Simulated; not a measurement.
# Molecular dynamics, with input and output: Si4H10O (part 1 of 3)

System: Si4H10O.
Method: RKS LDA/STO-3G.

It belongs to a series of runs on one base structure; here: dynamics from the start. Figures and captions count atoms from 1; the log counts them from 0 in places.

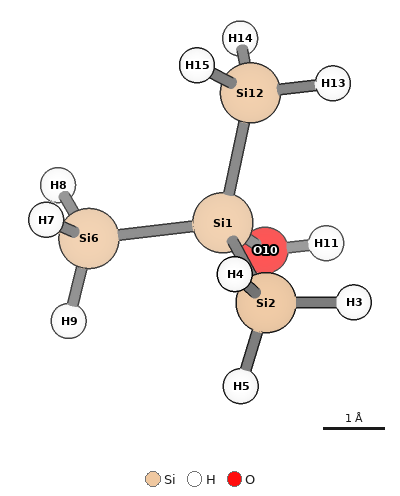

Figure 1. The input geometry (ball-and-stick view, seen at a tilt; atoms are numbered from 1 in the order of the input). Bond lengths as drawn: H–O 1.03 Å, H–Si 1.45 Å, O–Si 1.73 Å and Si–Si 2.25 to 2.26 Å.

Input:
```yaml
crystal:
  periodic: [false, false, false]
  atoms:
    - { symbol: Si, position_ang: [-0.037118, 0.003959, -0.016031] }
    - { symbol: Si, position_ang: [0.036603, -0.140724, 2.23837] }
    - { symbol: H, position_ang: [-1.292013, -0.059012, 2.815723] }
    - { symbol: H, position_ang: [0.608075, -1.40856, 2.651206] }
    - { symbol: H, position_ang: [0.833772, 0.914303, 2.833673] }
    - { symbol: Si, position_ang: [2.042758, 0.165702, -0.848564] }
    - { symbol: H, position_ang: [2.832267, -0.976829, -0.431549] }
    - { symbol: H, position_ang: [2.042316, 0.191761, -2.298115] }
    - { symbol: H, position_ang: [2.717414, 1.359648, -0.378319] }
    - { symbol: O, position_ang: [-0.828354, 1.450518, -0.551972] }
    - { symbol: H, position_ang: [-1.772377, 1.360329, -0.151157] }
    - { symbol: Si, position_ang: [-1.038403, -1.864879, -0.802104] }
    - { symbol: H, position_ang: [-2.263379, -2.16301, -0.083983] }
    - { symbol: H, position_ang: [-1.378005, -1.749703, -2.207394] }
    - { symbol: H, position_ang: [-0.162958, -3.012405, -0.656985] }
basis:
  gaussian: { orbitals: STO-3G }
hamiltonian:
  xc: lda
md:
  timestep: 0.25
  n_steps: 166
  ensemble: nve
  temperature: 500.0
  initial_velocities: maxwell_boltzmann
  seed: 415554
  masses: [{ species: H, mass: 3.016 }]
```

Run as:
```bash
dft run input.yaml --threads 1 --pin off --max-ram 2048MiB --backend cpu --events-out ev --progress --plain --runs-dir out
```

What the program printed:
```
Engine: dft, aarch64-unknown-linux-gnu
Functional definition: SPW92
  exchange = slater_x
  correlation = pw_c
668 factors; integrals over basis functions are off by at most 1.1e-5 eV
mean field evaluation 1: about -33177.3029 eV, gradient 3.1e1 eV
mean field evaluation 2: about -33167.0806 eV, gradient 7.0e1 eV
mean field evaluation 4: about -33180.4564 eV, gradient 3.2e0 eV
mean field evaluation 8: about -33180.4149 eV, gradient 9.2e-2 eV
mean field -33180.41491448 eV, -1219.3577576142 hartree, gradient 2.0e-5 eV, S^2 0.000000; 0 other end points of the search recorded, 0 dependent functions left out
the calculation of the forces begins
reference -33180.41494027 eV, -1219.3577585619 hartree; 37, 37 occupied and 14, 14 virtual orbitals, 668 factors
md step     0: t =     0.00 fs  T =   500.0 K  F+E_penalty+E_count = -33180.41491448 eV  E_kin = 0.840190 eV  conserved = -33179.57472449 eV  (23 SCF iters)
these checks for a lower state are left out or cut short: starts, cluster_reference, orbital_swaps, neighbouring_geometries, increment
668 factors; integrals over basis functions are off by at most 1.1e-5 eV
mean field evaluation 16: about -33180.4879 eV, gradient 2.5e-1 eV
mean field -33180.41325287 eV, -1219.3576965511 hartree, gradient 2.0e-5 eV, S^2 0.000000; 0 other end points of the search recorded, 0 dependent functions left out
the calculation of the forces begins
reference -33180.41327866 eV, -1219.3576974989 hartree; 37, 37 occupied and 14, 14 virtual orbitals, 668 factors
md step     1: t =     0.25 fs  T =   499.0 K  F+E_penalty+E_count = -33180.41325287 eV  E_kin = 0.838531 eV  conserved = -33179.57472210 eV  (19 SCF iters)
[... from here on the SCF iterations and repeated set-up lines of each step are left out, up to the last step ...]
md step     2: t =     0.50 fs  T =   496.0 K  F+E_penalty+E_count = -33180.40821944 eV  E_kin = 0.833504 eV  conserved = -33179.57471574 eV  (18 SCF iters)
md step     3: t =     0.75 fs  T =   491.1 K  F+E_penalty+E_count = -33180.39991424 eV  E_kin = 0.825209 eV  conserved = -33179.57470550 eV  (19 SCF iters)
md step     4: t =     1.00 fs  T =   484.3 K  F+E_penalty+E_count = -33180.38849894 eV  E_kin = 0.813807 eV  conserved = -33179.57469157 eV  (19 SCF iters)
md step     5: t =     1.25 fs  T =   475.8 K  F+E_penalty+E_count = -33180.37419371 eV  E_kin = 0.799519 eV  conserved = -33179.57467430 eV  (19 SCF iters)
md step     6: t =     1.50 fs  T =   465.7 K  F+E_penalty+E_count = -33180.35727244 eV  E_kin = 0.782618 eV  conserved = -33179.57465401 eV  (19 SCF iters)
md step     7: t =     1.75 fs  T =   454.3 K  F+E_penalty+E_count = -33180.33805720 eV  E_kin = 0.763426 eV  conserved = -33179.57463115 eV  (19 SCF iters)
md step     8: t =     2.00 fs  T =   441.7 K  F+E_penalty+E_count = -33180.31691120 eV  E_kin = 0.742305 eV  conserved = -33179.57460618 eV  (19 SCF iters)
md step     9: t =     2.25 fs  T =   428.3 K  F+E_penalty+E_count = -33180.29423092 eV  E_kin = 0.719651 eV  conserved = -33179.57457967 eV  (19 SCF iters)
md step    10: t =     2.50 fs  T =   414.1 K  F+E_penalty+E_count = -33180.27043716 eV  E_kin = 0.695885 eV  conserved = -33179.57455224 eV  (19 SCF iters)
md step    11: t =     2.75 fs  T =   399.6 K  F+E_penalty+E_count = -33180.24596495 eV  E_kin = 0.671441 eV  conserved = -33179.57452395 eV  (19 SCF iters)
md step    12: t =     3.00 fs  T =   384.9 K  F+E_penalty+E_count = -33180.22125561 eV  E_kin = 0.646759 eV  conserved = -33179.57449658 eV  (19 SCF iters)
md step    13: t =     3.25 fs  T =   370.3 K  F+E_penalty+E_count = -33180.19674304 eV  E_kin = 0.622273 eV  conserved = -33179.57447023 eV  (19 SCF iters)
md step    14: t =     3.50 fs  T =   356.1 K  F+E_penalty+E_count = -33180.17284553 eV  E_kin = 0.598400 eV  conserved = -33179.57444534 eV  (19 SCF iters)
md step    15: t =     3.75 fs  T =   342.5 K  F+E_penalty+E_count = -33180.14995587 eV  E_kin = 0.575533 eV  conserved = -33179.57442287 eV  (19 SCF iters)
md step    16: t =     4.00 fs  T =   329.7 K  F+E_penalty+E_count = -33180.12843075 eV  E_kin = 0.554028 eV  conserved = -33179.57440299 eV  (19 SCF iters)
md step    17: t =     4.25 fs  T =   317.9 K  F+E_penalty+E_count = -33180.10858383 eV  E_kin = 0.534197 eV  conserved = -33179.57438651 eV  (19 SCF iters)
md step    18: t =     4.50 fs  T =   307.3 K  F+E_penalty+E_count = -33180.09067725 eV  E_kin = 0.516304 eV  conserved = -33179.57437354 eV  (19 SCF iters)
md step    19: t =     4.75 fs  T =   297.9 K  F+E_penalty+E_count = -33180.07491686 eV  E_kin = 0.500552 eV  conserved = -33179.57436446 eV  (19 SCF iters)
md step    20: t =     5.00 fs  T =   289.9 K  F+E_penalty+E_count = -33180.06144752 eV  E_kin = 0.487088 eV  conserved = -33179.57435921 eV  (19 SCF iters)
md step    21: t =     5.25 fs  T =   283.3 K  F+E_penalty+E_count = -33180.05035122 eV  E_kin = 0.475994 eV  conserved = -33179.57435769 eV  (19 SCF iters)
md step    22: t =     5.50 fs  T =   278.1 K  F+E_penalty+E_count = -33180.04164733 eV  E_kin = 0.467287 eV  conserved = -33179.57436053 eV  (19 SCF iters)
md step    23: t =     5.75 fs  T =   274.3 K  F+E_penalty+E_count = -33180.03529204 eV  E_kin = 0.460925 eV  conserved = -33179.57436708 eV  (19 SCF iters)
md step    24: t =     6.00 fs  T =   271.8 K  F+E_penalty+E_count = -33180.03118298 eV  E_kin = 0.456806 eV  conserved = -33179.57437701 eV  (24 SCF iters)
md step    25: t =     6.25 fs  T =   270.6 K  F+E_penalty+E_count = -33180.02916352 eV  E_kin = 0.454774 eV  conserved = -33179.57438994 eV  (19 SCF iters)
md step    26: t =     6.50 fs  T =   270.5 K  F+E_penalty+E_count = -33180.02902874 eV  E_kin = 0.454623 eV  conserved = -33179.57440545 eV  (19 SCF iters)
md step    27: t =     6.75 fs  T =   271.4 K  F+E_penalty+E_count = -33180.03053243 eV  E_kin = 0.456109 eV  conserved = -33179.57442301 eV  (19 SCF iters)
md step    28: t =     7.00 fs  T =   273.1 K  F+E_penalty+E_count = -33180.03339512 eV  E_kin = 0.458953 eV  conserved = -33179.57444210 eV  (19 SCF iters)
md step    29: t =     7.25 fs  T =   275.4 K  F+E_penalty+E_count = -33180.03731243 eV  E_kin = 0.462850 eV  conserved = -33179.57446217 eV  (19 SCF iters)
md step    30: t =     7.50 fs  T =   278.2 K  F+E_penalty+E_count = -33180.04196376 eV  E_kin = 0.467481 eV  conserved = -33179.57448267 eV  (19 SCF iters)
md step    31: t =     7.75 fs  T =   281.2 K  F+E_penalty+E_count = -33180.04702093 eV  E_kin = 0.472518 eV  conserved = -33179.57450308 eV  (19 SCF iters)
md step    32: t =     8.00 fs  T =   284.2 K  F+E_penalty+E_count = -33180.05215654 eV  E_kin = 0.477634 eV  conserved = -33179.57452292 eV  (19 SCF iters)
md step    33: t =     8.25 fs  T =   287.1 K  F+E_penalty+E_count = -33180.05705173 eV  E_kin = 0.482510 eV  conserved = -33179.57454175 eV  (19 SCF iters)
md step    34: t =     8.50 fs  T =   289.7 K  F+E_penalty+E_count = -33180.06140308 eV  E_kin = 0.486844 eV  conserved = -33179.57455873 eV  (19 SCF iters)
md step    35: t =     8.75 fs  T =   291.8 K  F+E_penalty+E_count = -33180.06493069 eV  E_kin = 0.490356 eV  conserved = -33179.57457437 eV  (19 SCF iters)
md step    36: t =     9.00 fs  T =   293.3 K  F+E_penalty+E_count = -33180.06738167 eV  E_kin = 0.492793 eV  conserved = -33179.57458839 eV  (19 SCF iters)
md step    37: t =     9.25 fs  T =   293.9 K  F+E_penalty+E_count = -33180.06853483 eV  E_kin = 0.493935 eV  conserved = -33179.57459970 eV  (19 SCF iters)
md step    38: t =     9.50 fs  T =   293.7 K  F+E_penalty+E_count = -33180.06820659 eV  E_kin = 0.493598 eV  conserved = -33179.57460857 eV  (19 SCF iters)
md step    39: t =     9.75 fs  T =   292.6 K  F+E_penalty+E_count = -33180.06625244 eV  E_kin = 0.491637 eV  conserved = -33179.57461501 eV  (19 SCF iters)
md step    40: t =    10.00 fs  T =   290.4 K  F+E_penalty+E_count = -33180.06256883 eV  E_kin = 0.487950 eV  conserved = -33179.57461865 eV  (19 SCF iters)
md step    41: t =    10.25 fs  T =   287.1 K  F+E_penalty+E_count = -33180.05709560 eV  E_kin = 0.482476 eV  conserved = -33179.57461976 eV  (19 SCF iters)
md step    42: t =    10.50 fs  T =   282.8 K  F+E_penalty+E_count = -33180.04981539 eV  E_kin = 0.475197 eV  conserved = -33179.57461806 eV  (19 SCF iters)
md step    43: t =    10.75 fs  T =   277.4 K  F+E_penalty+E_count = -33180.04075434 eV  E_kin = 0.466141 eV  conserved = -33179.57461345 eV  (19 SCF iters)
md step    44: t =    11.00 fs  T =   271.0 K  F+E_penalty+E_count = -33180.02998223 eV  E_kin = 0.455375 eV  conserved = -33179.57460682 eV  (20 SCF iters)
md step    45: t =    11.25 fs  T =   263.6 K  F+E_penalty+E_count = -33180.01760868 eV  E_kin = 0.443011 eV  conserved = -33179.57459748 eV  (20 SCF iters)
md step    46: t =    11.50 fs  T =   255.4 K  F+E_penalty+E_count = -33180.00378422 eV  E_kin = 0.429198 eV  conserved = -33179.57458601 eV  (20 SCF iters)
md step    47: t =    11.75 fs  T =   246.4 K  F+E_penalty+E_count = -33179.98869595 eV  E_kin = 0.414124 eV  conserved = -33179.57457227 eV  (20 SCF iters)
md step    48: t =    12.00 fs  T =   236.9 K  F+E_penalty+E_count = -33179.97256591 eV  E_kin = 0.398009 eV  conserved = -33179.57455663 eV  (20 SCF iters)
md step    49: t =    12.25 fs  T =   226.8 K  F+E_penalty+E_count = -33179.95564694 eV  E_kin = 0.381108 eV  conserved = -33179.57453928 eV  (24 SCF iters)
md step    50: t =    12.50 fs  T =   216.4 K  F+E_penalty+E_count = -33179.93821893 eV  E_kin = 0.363698 eV  conserved = -33179.57452048 eV  (20 SCF iters)
md step    51: t =    12.75 fs  T =   206.0 K  F+E_penalty+E_count = -33179.92058395 eV  E_kin = 0.346084 eV  conserved = -33179.57450021 eV  (20 SCF iters)
md step    52: t =    13.00 fs  T =   195.5 K  F+E_penalty+E_count = -33179.90306249 eV  E_kin = 0.328583 eV  conserved = -33179.57447965 eV  (20 SCF iters)
md step    53: t =    13.25 fs  T =   185.4 K  F+E_penalty+E_count = -33179.88598536 eV  E_kin = 0.311527 eV  conserved = -33179.57445877 eV  (20 SCF iters)
md step    54: t =    13.50 fs  T =   175.7 K  F+E_penalty+E_count = -33179.86968908 eV  E_kin = 0.295251 eV  conserved = -33179.57443794 eV  (20 SCF iters)
md step    55: t =    13.75 fs  T =   166.7 K  F+E_penalty+E_count = -33179.85450876 eV  E_kin = 0.280091 eV  conserved = -33179.57441758 eV  (20 SCF iters)
md step    56: t =    14.00 fs  T =   158.5 K  F+E_penalty+E_count = -33179.84077107 eV  E_kin = 0.266373 eV  conserved = -33179.57439823 eV  (20 SCF iters)
md step    57: t =    14.25 fs  T =   151.4 K  F+E_penalty+E_count = -33179.82878715 eV  E_kin = 0.254406 eV  conserved = -33179.57438081 eV  (20 SCF iters)
md step    58: t =    14.50 fs  T =   145.5 K  F+E_penalty+E_count = -33179.81884332 eV  E_kin = 0.244479 eV  conserved = -33179.57436480 eV  (20 SCF iters)
md step    59: t =    14.75 fs  T =   140.9 K  F+E_penalty+E_count = -33179.81119703 eV  E_kin = 0.236846 eV  conserved = -33179.57435150 eV  (20 SCF iters)
md step    60: t =    15.00 fs  T =   137.9 K  F+E_penalty+E_count = -33179.80606641 eV  E_kin = 0.231726 eV  conserved = -33179.57434057 eV  (20 SCF iters)
md step    61: t =    15.25 fs  T =   136.5 K  F+E_penalty+E_count = -33179.80362661 eV  E_kin = 0.229294 eV  conserved = -33179.57433277 eV  (20 SCF iters)
md step    62: t =    15.50 fs  T =   136.7 K  F+E_penalty+E_count = -33179.80400249 eV  E_kin = 0.229674 eV  conserved = -33179.57432829 eV  (20 SCF iters)
md step    63: t =    15.75 fs  T =   138.6 K  F+E_penalty+E_count = -33179.80726486 eV  E_kin = 0.232937 eV  conserved = -33179.57432745 eV  (20 SCF iters)
md step    64: t =    16.00 fs  T =   142.3 K  F+E_penalty+E_count = -33179.81342628 eV  E_kin = 0.239096 eV  conserved = -33179.57432984 eV  (20 SCF iters)
md step    65: t =    16.25 fs  T =   147.6 K  F+E_penalty+E_count = -33179.82244139 eV  E_kin = 0.248105 eV  conserved = -33179.57433646 eV  (20 SCF iters)
md step    66: t =    16.50 fs  T =   154.6 K  F+E_penalty+E_count = -33179.83420348 eV  E_kin = 0.259857 eV  conserved = -33179.57434659 eV  (20 SCF iters)
md step    67: t =    16.75 fs  T =   163.2 K  F+E_penalty+E_count = -33179.84854841 eV  E_kin = 0.274188 eV  conserved = -33179.57436036 eV  (20 SCF iters)
md step    68: t =    17.00 fs  T =   173.1 K  F+E_penalty+E_count = -33179.86525606 eV  E_kin = 0.290879 eV  conserved = -33179.57437734 eV  (20 SCF iters)
md step    69: t =    17.25 fs  T =   184.3 K  F+E_penalty+E_count = -33179.88405549 eV  E_kin = 0.309658 eV  conserved = -33179.57439713 eV  (20 SCF iters)
md step    70: t =    17.50 fs  T =   196.5 K  F+E_penalty+E_count = -33179.90463090 eV  E_kin = 0.330211 eV  conserved = -33179.57441958 eV  (20 SCF iters)
md step    71: t =    17.75 fs  T =   209.6 K  F+E_penalty+E_count = -33179.92662760 eV  E_kin = 0.352184 eV  conserved = -33179.57444366 eV  (20 SCF iters)
md step    72: t =    18.00 fs  T =   223.3 K  F+E_penalty+E_count = -33179.94966210 eV  E_kin = 0.375193 eV  conserved = -33179.57446946 eV  (20 SCF iters)
md step    73: t =    18.25 fs  T =   237.3 K  F+E_penalty+E_count = -33179.97332824 eV  E_kin = 0.398833 eV  conserved = -33179.57449561 eV  (24 SCF iters)
md step    74: t =    18.50 fs  T =   251.5 K  F+E_penalty+E_count = -33179.99720905 eV  E_kin = 0.422687 eV  conserved = -33179.57452188 eV  (20 SCF iters)
md step    75: t =    18.75 fs  T =   265.6 K  F+E_penalty+E_count = -33180.02088470 eV  E_kin = 0.446337 eV  conserved = -33179.57454776 eV  (20 SCF iters)
md step    76: t =    19.00 fs  T =   279.3 K  F+E_penalty+E_count = -33180.04394209 eV  E_kin = 0.469369 eV  conserved = -33179.57457264 eV  (20 SCF iters)
md step    77: t =    19.25 fs  T =   292.4 K  F+E_penalty+E_count = -33180.06598401 eV  E_kin = 0.491388 eV  conserved = -33179.57459598 eV  (20 SCF iters)
md step    78: t =    19.50 fs  T =   304.7 K  F+E_penalty+E_count = -33180.08663763 eV  E_kin = 0.512020 eV  conserved = -33179.57461731 eV  (20 SCF iters)
md step    79: t =    19.75 fs  T =   316.0 K  F+E_penalty+E_count = -33180.10556215 eV  E_kin = 0.530926 eV  conserved = -33179.57463600 eV  (20 SCF iters)
md step    80: t =    20.00 fs  T =   326.0 K  F+E_penalty+E_count = -33180.12245659 eV  E_kin = 0.547804 eV  conserved = -33179.57465213 eV  (20 SCF iters)
md step    81: t =    20.25 fs  T =   334.7 K  F+E_penalty+E_count = -33180.13706461 eV  E_kin = 0.562399 eV  conserved = -33179.57466520 eV  (20 SCF iters)
md step    82: t =    20.50 fs  T =   341.9 K  F+E_penalty+E_count = -33180.14918005 eV  E_kin = 0.574505 eV  conserved = -33179.57467471 eV  (20 SCF iters)
md step    83: t =    20.75 fs  T =   347.5 K  F+E_penalty+E_count = -33180.15865138 eV  E_kin = 0.583971 eV  conserved = -33179.57468066 eV  (19 SCF iters)
md step    84: t =    21.00 fs  T =   351.5 K  F+E_penalty+E_count = -33180.16538388 eV  E_kin = 0.590701 eV  conserved = -33179.57468295 eV  (20 SCF iters)
md step    85: t =    21.25 fs  T =   353.9 K  F+E_penalty+E_count = -33180.16934141 eV  E_kin = 0.594660 eV  conserved = -33179.57468154 eV  (20 SCF iters)
md step    86: t =    21.50 fs  T =   354.6 K  F+E_penalty+E_count = -33180.17054688 eV  E_kin = 0.595870 eV  conserved = -33179.57467654 eV  (20 SCF iters)
md step    87: t =    21.75 fs  T =   353.7 K  F+E_penalty+E_count = -33180.16908142 eV  E_kin = 0.594413 eV  conserved = -33179.57466810 eV  (20 SCF iters)
md step    88: t =    22.00 fs  T =   351.4 K  F+E_penalty+E_count = -33180.16508216 eV  E_kin = 0.590426 eV  conserved = -33179.57465618 eV  (20 SCF iters)
md step    89: t =    22.25 fs  T =   347.6 K  F+E_penalty+E_count = -33180.15873968 eV  E_kin = 0.584098 eV  conserved = -33179.57464122 eV  (20 SCF iters)
md step    90: t =    22.50 fs  T =   342.6 K  F+E_penalty+E_count = -33180.15029312 eV  E_kin = 0.575670 eV  conserved = -33179.57462354 eV  (20 SCF iters)
md step    91: t =    22.75 fs  T =   336.5 K  F+E_penalty+E_count = -33180.14002492 eV  E_kin = 0.565421 eV  conserved = -33179.57460355 eV  (20 SCF iters)
md step    92: t =    23.00 fs  T =   329.5 K  F+E_penalty+E_count = -33180.12825427 eV  E_kin = 0.553673 eV  conserved = -33179.57458173 eV  (20 SCF iters)
md step    93: t =    23.25 fs  T =   321.8 K  F+E_penalty+E_count = -33180.11532960 eV  E_kin = 0.540771 eV  conserved = -33179.57455856 eV  (20 SCF iters)
md step    94: t =    23.50 fs  T =   313.7 K  F+E_penalty+E_count = -33180.10162037 eV  E_kin = 0.527086 eV  conserved = -33179.57453462 eV  (20 SCF iters)
md step    95: t =    23.75 fs  T =   305.3 K  F+E_penalty+E_count = -33180.08750768 eV  E_kin = 0.512998 eV  conserved = -33179.57451010 eV  (20 SCF iters)
```

Cost: the LDA/STO-3G dynamics run behind this (15 atoms in its input) needed 7.6 min (wall time) on one thread of Arm Neoverse V1, with a peak memory of 0.1 GiB. The host was shared with other jobs. The program was a development build.
